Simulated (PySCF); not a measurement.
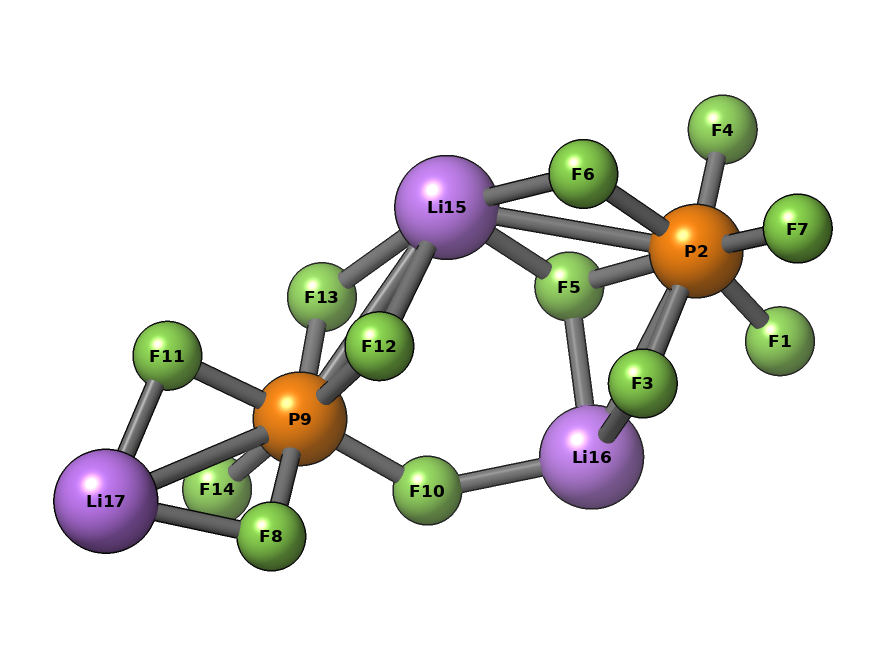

Charge +1, singlet. The computed structure is the end point of a GFN2-xTB optimisation. No frequency run is at hand to confirm it as a minimum. Level of theory: delta-SCF UKS SCAN, pcX-2 on the ionised atom, pcseg-1 elsewhere, spin-free X2C (atomic blocks) (PySCF 2.14.0).

Give the core-electron binding energies (to vacuum) of F1 1s, F11 1s.

```
atom  level  binding energy (eV)
  F1     1s                697.2
 F11     1s                698.4
```

The geometry is semi-empirical. Around Li, P such bond lengths and angles can be off by a tenth of an ångström or more and by several degrees, and values that hang on the shape move with them.

Timing: the PySCF run behind this (17 atoms in its input) took 78 s of wall time on one thread of Arm Neoverse N1, with a peak memory of 0.62 GiB. The host was shared, so the time is rough.
